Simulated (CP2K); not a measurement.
# CH4ClFOSi (SMILES C[Si](O)(F)Cl) at BLYP-D3(BJ)/DZVP-MOLOPT-SR-GTH (core potential)

What is the vertical singlet–triplet gap of CH4ClFOSi at BLYP-D3(BJ)/DZVP-MOLOPT-SR-GTH (core potential)? 

The calculation is run with CP2K 2026.2.

2 further runs of the same task are left out: 2 that didn't finish. Runs told in other sessions of the task aren't counted.

**1. Starting point**

CH4ClFOSi: 9 atoms, total charge 0, spin state singlet. SMILES: `C[Si](O)(F)Cl`. The coordinates come from a PBE0-D4/def2-TZVP relaxation. This is one conformer, not always the lowest.

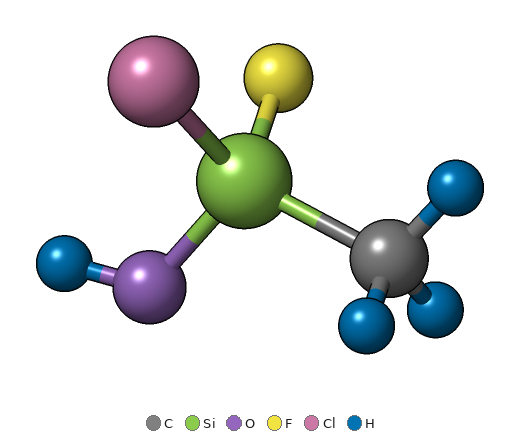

The structure, seen from a chosen angle (carbon grey, silicon green, oxygen purple, fluorine yellow, chlorine pink, hydrogen blue).

**2. A single-point energy at BLYP-D3(BJ)/DZVP-MOLOPT-SR-GTH (core potential)**

The input, job.inp:

```
&GLOBAL
    PROJECT job
    RUN_TYPE ENERGY
    PRINT_LEVEL MEDIUM
&END
&FORCE_EVAL
    METHOD QUICKSTEP
    &DFT
        BASIS_SET_FILE_NAME BASIS_MOLOPT
        POTENTIAL_FILE_NAME GTH_POTENTIALS
        # Quickstep
        &QS
            METHOD GPW
            EPS_DEFAULT 1.0E-10
        &END
        # plane-wave cutoff in Ry
        &MGRID
            CUTOFF 400
            REL_CUTOFF 50
            NGRIDS 4
        &END
        &POISSON
            PERIODIC NONE
            POISSON_SOLVER MULTIPOLE
        &END
        &SCF
            SCF_GUESS ATOMIC
            EPS_SCF 1.0E-06
            MAX_SCF 40
            &OT
                MINIMIZER DIIS
                PRECONDITIONER FULL_ALL
            &END
            &OUTER_SCF
                EPS_SCF 1.0E-06
                MAX_SCF 10
            &END
        &END
        # exchange and correlation
        &XC
            &XC_FUNCTIONAL BLYP
            &END
            &VDW_POTENTIAL
                POTENTIAL_TYPE PAIR_POTENTIAL
                &PAIR_POTENTIAL
                    TYPE DFTD3(BJ)
                    PARAMETER_FILE_NAME dftd3.dat
                    REFERENCE_FUNCTIONAL BLYP
                    R_CUTOFF 15
                &END
            &END
        &END
        &PRINT
            &MOMENTS
                PERIODIC F
                REFERENCE COM
                MAX_MOMENT 1
            &END
            &MO_CUBES
                NLUMO 3
                NHOMO -1
                WRITE_CUBE F
            &END
            &HIRSHFELD OFF
            &END
        &END
    &END
    # atoms, cell and kinds
    &SUBSYS
        # vacuum box
        &CELL
            ABC 10.7 10.3 9.9
            PERIODIC NONE
        &END
        &COORD
            C      4.194050     4.513800     5.632650
            Si     5.897750     4.910800     5.082450
            O      6.384550     3.805800     3.997950
            F      6.889750     4.922700     6.326650
            Cl     6.025850     6.789900     4.275350
            H      3.502850     4.550500     4.788950
            H      3.860150     5.227100     6.388150
            H      4.164650     3.510100     6.062850
            H      7.197150     3.954400     3.511850
        &END
        &KIND C
            BASIS_SET DZVP-MOLOPT-SR-GTH-q4
            POTENTIAL GTH-BLYP-q4
        &END
        &KIND Si
            BASIS_SET DZVP-MOLOPT-SR-GTH-q4
            POTENTIAL GTH-BLYP-q4
        &END
        &KIND O
            BASIS_SET DZVP-MOLOPT-SR-GTH-q6
            POTENTIAL GTH-BLYP-q6
        &END
        &KIND F
            BASIS_SET DZVP-MOLOPT-SR-GTH-q7
            POTENTIAL GTH-BLYP-q7
        &END
        &KIND Cl
            BASIS_SET DZVP-MOLOPT-SR-GTH-q7
            POTENTIAL GTH-BLYP-q7
        &END
        &KIND H
            BASIS_SET DZVP-MOLOPT-SR-GTH-q1
            POTENTIAL GTH-BLYP-q1
        &END
    &END
&END
```

Started as:

```
$ OMP_NUM_THREADS=1 cp2k.psmp -i job.inp -o job.out
```

What it wrote:

```text
CP2K| version string:                                       CP2K version 2026.2
[...]
 GLOBAL| Method name                                                        CP2K
[...]
 GLOBAL| Run type                                                         ENERGY
[...]
 DFT| Spin restricted Kohn-Sham (RKS) calculation                            RKS
 DFT| Multiplicity                                                             1
[...]
 DFT| Charge                                                                   0
[...]
 FUNCTIONAL| BECKE88:
 FUNCTIONAL| LYP:
[...]
 QS| Method:                                                                 GPW
[...]
 QS| Density cutoff [a.u.]:                                                200.0
[...]
 QS| Relative density cutoff [a.u.]:                                        25.0
[...]
                             - Atoms:                                          9
[...]
                             - Spherical basis functions:                     85
[...]
 Number of electrons:                                                         32
[...]
     1 OT DIIS     0.15E+00    1.0     0.15678021       -64.7076522739 -6.47E+01
[...]
    28 OT DIIS     0.15E+00    1.1     0.00000071       -67.3213942320 -7.72E-11
  *** SCF run converged in    28 steps ***
[...]
  Overlap energy of the core charge distribution:               0.00000092313211
  Self energy of the core charge distribution:               -169.32439827922551
  Core Hamiltonian energy:                                     46.63057750089211
  Hartree energy:                                              70.90255287388190
  Exchange-correlation energy:                                -15.51424001764544
  Dispersion energy:                                           -0.01588723304316
  Total energy:                                               -67.32139423200796
[...]
                     Mulliken Population Analysis
 #  Atom  Element  Kind  Atomic population                           Net charge
       1     C        1          4.343998                             -0.343998
       2     Si       2          3.226113                              0.773887
       3     O        3          6.345048                             -0.345048
       4     F        4          7.311606                             -0.311606
       5     Cl       5          7.156877                             -0.156877
       6     H        6          0.923705                              0.076295
       7     H        6          0.923369                              0.076631
       8     H        6          0.923538                              0.076462
       9     H        6          0.845747                              0.154253
 # Total charge                             32.000000                 -0.000000
[...]
  Dipole moment [Debye]
    X= -0.5924233E+00 Y= -0.6178314E+00 Z= -0.6146188E+00  Total=      1.0537729
[...]
 HOMO - LUMO gap [eV] :    8.587410
 ENERGY| Total FORCE_EVAL ( QS ) energy [hartree]            -67.321394232007961
[...]
```

Run time: 32 s. Hardware: 1 thread of Arm Neoverse V1, shared host; peak memory 0.85 GiB.

**3. The triplet**

The input, molecule.xyz:

```xyz
9

C     -1.142400    -0.178600     0.512200
Si     0.561300     0.218400    -0.038000
O      1.048100    -0.886600    -1.122500
F      1.553300     0.230300     1.206200
Cl     0.689400     2.097500    -0.845100
H     -1.833600    -0.141900    -0.331500
H     -1.476300     0.534700     1.267700
H     -1.171800    -1.182300     0.942400
H      1.860700    -0.738000    -1.608600
```

The input, gas.inp:

```
&GLOBAL
  PROJECT gas
  RUN_TYPE ENERGY
  PRINT_LEVEL MEDIUM
&END GLOBAL
&FORCE_EVAL
  METHOD QS
  &DFT
    BASIS_SET_FILE_NAME BASIS_MOLOPT
    POTENTIAL_FILE_NAME GTH_POTENTIALS
    MULTIPLICITY 3
    UKS T
    ! Quickstep
    &QS
      METHOD GPW
      EPS_DEFAULT 1.0E-10
    &END QS
    &MGRID
      CUTOFF 400
      REL_CUTOFF 50
      NGRIDS 4
    &END MGRID
    ! cluster boundary conditions
    &POISSON
      PERIODIC NONE
      POISSON_SOLVER MULTIPOLE
    &END POISSON
    &SCF
      SCF_GUESS ATOMIC
      EPS_SCF 1.0E-05
      MAX_SCF 40
      &OT
        MINIMIZER CG
        PRECONDITIONER FULL_ALL
      &END OT
      &OUTER_SCF
        EPS_SCF 1.0E-05
        MAX_SCF 5
      &END OUTER_SCF
    &END SCF
    &XC
      &XC_FUNCTIONAL BLYP
      &END XC_FUNCTIONAL
      &VDW_POTENTIAL
        POTENTIAL_TYPE PAIR_POTENTIAL
        &PAIR_POTENTIAL
          TYPE DFTD3(BJ)
          PARAMETER_FILE_NAME dftd3.dat
          REFERENCE_FUNCTIONAL BLYP
          R_CUTOFF 15
        &END PAIR_POTENTIAL
      &END VDW_POTENTIAL
    &END XC
    &PRINT
      &MOMENTS
        PERIODIC F
        REFERENCE COM
        MAX_MOMENT 1
      &END MOMENTS
      &MO_CUBES
        NLUMO 2
        NHOMO -1
        WRITE_CUBE F
      &END MO_CUBES
      &HIRSHFELD OFF
      &END HIRSHFELD
    &END PRINT
  &END DFT
  &SUBSYS
    &CELL
      ABC 10.7 10.3 9.9
      PERIODIC NONE
    &END CELL
    &TOPOLOGY
      COORD_FILE_NAME molecule.xyz
      COORD_FILE_FORMAT XYZ
      &CENTER_COORDINATES
      &END CENTER_COORDINATES
    &END TOPOLOGY
    &KIND C
      BASIS_SET DZVP-MOLOPT-SR-GTH-q4
      POTENTIAL GTH-BLYP-q4
    &END KIND
    &KIND Si
      BASIS_SET DZVP-MOLOPT-SR-GTH-q4
      POTENTIAL GTH-BLYP-q4
    &END KIND
    &KIND O
      BASIS_SET DZVP-MOLOPT-SR-GTH-q6
      POTENTIAL GTH-BLYP-q6
    &END KIND
    &KIND F
      BASIS_SET DZVP-MOLOPT-SR-GTH-q7
      POTENTIAL GTH-BLYP-q7
    &END KIND
    &KIND Cl
      BASIS_SET DZVP-MOLOPT-SR-GTH-q7
      POTENTIAL GTH-BLYP-q7
    &END KIND
    &KIND H
      BASIS_SET DZVP-MOLOPT-SR-GTH-q1
      POTENTIAL GTH-BLYP-q1
    &END KIND
  &END SUBSYS
&END FORCE_EVAL
```

Started as:

```
$ OMP_NUM_THREADS=1 cp2k.psmp -i gas.inp -o gas.out
```

What it wrote (excerpt; [...] marks lines left out):

```text
CP2K| version string:                                       CP2K version 2026.2
[...]
 GLOBAL| Method name                                                        CP2K
[...]
 GLOBAL| Run type                                                         ENERGY
[...]
 DFT| Spin unrestricted (spin-polarized) Kohn-Sham calculation               UKS
 DFT| Multiplicity                                                             3
[...]
 DFT| Charge                                                                   0
[...]
 FUNCTIONAL| BECKE88:
 FUNCTIONAL| LYP:
[...]
 QS| Method:                                                                 GPW
[...]
 QS| Density cutoff [a.u.]:                                                200.0
[...]
 QS| Relative density cutoff [a.u.]:                                        25.0
[...]
                             - Atoms:                                          9
[...]
                             - Spherical basis functions:                     85
[...]
 Number of electrons:                                                         17
[...]
     1 OT CG       0.15E+00    2.0     0.08856151       -64.7407307210 -6.47E+01
[...]
    35 OT CG       0.32E+00    2.1     0.00000764       -67.0119537843 -5.94E-08
  *** SCF run converged in    35 steps ***
[...]
  Overlap energy of the core charge distribution:               0.00000092313211
  Self energy of the core charge distribution:               -169.32439827922551
  Core Hamiltonian energy:                                     47.02064972684371
  Hartree energy:                                              70.80928307185366
  Exchange-correlation energy:                                -15.50160199388512
  Dispersion energy:                                           -0.01588723304316
  Total energy:                                               -67.01195378432429
[...]
                     Mulliken Population Analysis
 #  Atom  Element  Kind  Atomic population (alpha,beta) Net charge  Spin moment
       1     C        1         2.223291     2.122128    -0.345419     0.101163
       2     Si       2         2.184522     1.422209     0.393269     0.762312
       3     O        3         3.259982     2.924478    -0.184460     0.335504
[...]
  Dipole moment [Debye]
    X= -0.5219467E+00 Y= -0.1782838E+00 Z= -0.8652149E+00  Total=      1.0260654
[...]
 HOMO - LUMO gap [eV] :    0.181499
 ENERGY| Total FORCE_EVAL ( QS ) energy [hartree]            -67.011953784324291
[...]
```

Wall time 4.1 min (1 thread of Arm Neoverse V1, shared host); peak memory 1.1 GiB.

**4. Results**

Level: BLYP-D3(BJ)/DZVP-MOLOPT-SR-GTH (core potential).

| quantity | value |
| --- | --- |
| singlet: total energy | -67.32139 Eh |
| singlet: dipole moment | 1.05 D |
| singlet: HOMO energy | -7.58 eV |
| singlet: LUMO energy | 1.01 eV |
| singlet: HOMO–LUMO gap | 8.59 eV |
| singlet: dispersion energy | -41.71 kJ/mol |
| triplet: total energy | -67.01195 Eh |
| triplet: dipole moment | 1.03 D |
| triplet: HOMO energy (highest over α and β) | 0.62 eV |
| triplet: dispersion energy | -41.71 kJ/mol |
| triplet: ⟨S²⟩ | 2.004 |
| vertical energy of the triplet above the singlet | 8.420 eV |

What this shows: At this shape the triplet lies 8.42 eV (194 kcal/mol) above the singlet.
